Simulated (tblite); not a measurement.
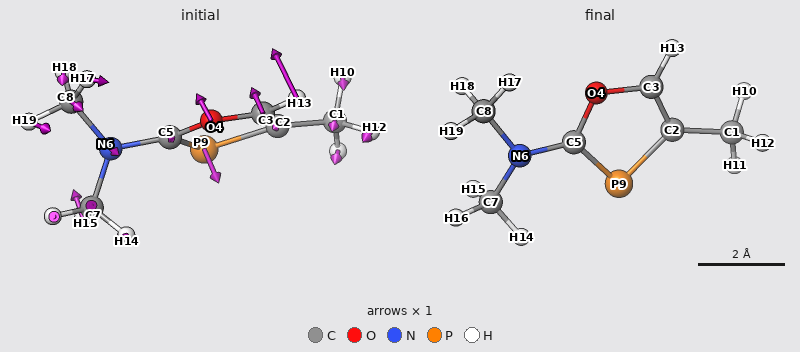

The structure of C$_{6}$H$_{10}$NOP before (left) and after (right) a relaxation, at one scale. The purple arrows give the displacements, at their true length.

The picture is a ball-and-stick view, seen at a tilt.

Theory: GFN2-xTB geometry optimisation, gas phase (tblite). 

> Describe what moved and what it gained.

The atom that moves furthest after the best rigid fit is H13 (1.51 Å). Largest moves by element: H 1.51 Å, P 1.04 Å, O 0.80 Å, C 0.79 Å, N 0.30 Å. Some distances before and after: C5–P9 1.882 → 1.734 Å, C2–P9 1.914 → 1.785 Å, O4–C5 1.221 → 1.340 Å, C3–O4 1.259 → 1.355 Å. Among the angles between lasting bonds that change: O4–C5–N6 140.7° → 116.9°, C3–O4–C5 131.2° → 110.8°, O4–C5–P9 100.6° → 115.6°. Among other motions, torsion angles change about C1–C2 by about 40°. The energy falls by 59.1 kcal/mol in 122 geometry steps. The run took 0.97 s on 1 thread of Arm Neoverse V1, on a shared host.
